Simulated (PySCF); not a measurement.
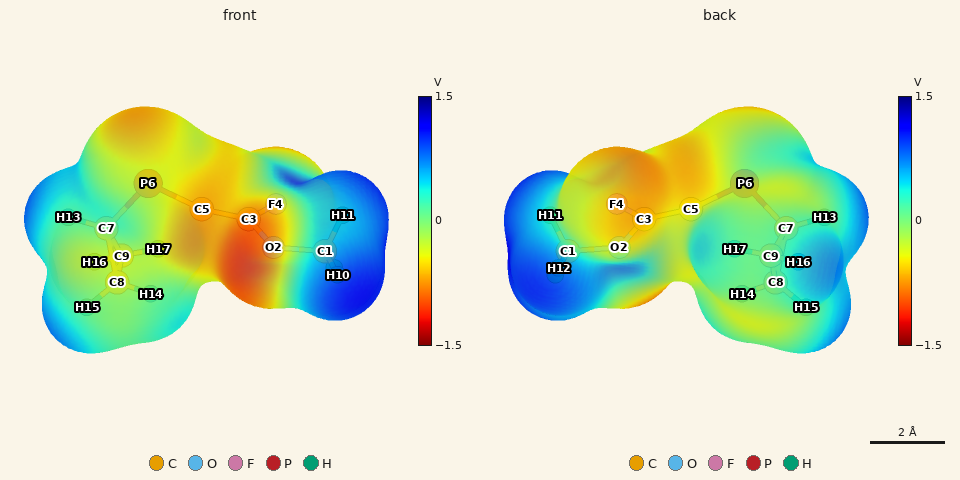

Figure 1: C₆H₈FOP (SMILES COC(F)=C=PC1CC1). The electrostatic potential painted on the density surface at 0.002 e/bohr³, seen from the front and from behind; the colour scale runs from red (negative) to blue (positive).

Geometry: GFN2-xTB.

These are results of PySCF 2.14.0, PBE0/pcSseg-1, SCF density, gas phase, non-relativistic, not measurements.

```xyz
17

C     3.4027   -1.0257    0.4489
O     2.1148   -0.6733    0.9153
C     1.4976    0.3609    0.3164
F     2.1203    0.7955   -0.8193
C     0.3504    0.8678    0.6798
P    -0.8430    1.7936    1.3068
C    -2.3511    0.9900    0.6080
C    -2.4051   -0.4989    0.4014
C    -2.3407    0.4076   -0.7788
H     3.7224   -1.8528    1.0786
H     4.1023   -0.1910    0.5511
H     3.3749   -1.3448   -0.5969
H    -3.2676    1.4737    0.9297
H    -1.5196   -1.0660    0.6511
H    -3.3318   -1.0104    0.6165
H    -3.2215    0.5318   -1.3915
H    -1.4119    0.4541   -1.3291
```

**Which sites attract a positive test charge, and which a negative one?**

A positive charge is drawn to the negative regions and a negative charge to the positive ones. The most negative region (about −1.1 V) lies over O2, the most positive (about +1.1 V) over C1 and H10. O2 is a likely acceptor of a hydrogen bond.

**How polar is the molecule by this calculation?**

Its dipole moment is 1.72 D.

The PBE0/pcSseg-1 NMR shielding run behind this (17 atoms in its input) took 45 s on one thread of Arm Neoverse V1, with a peak memory of 0.93 GiB. The host was shared, so the time is rough.
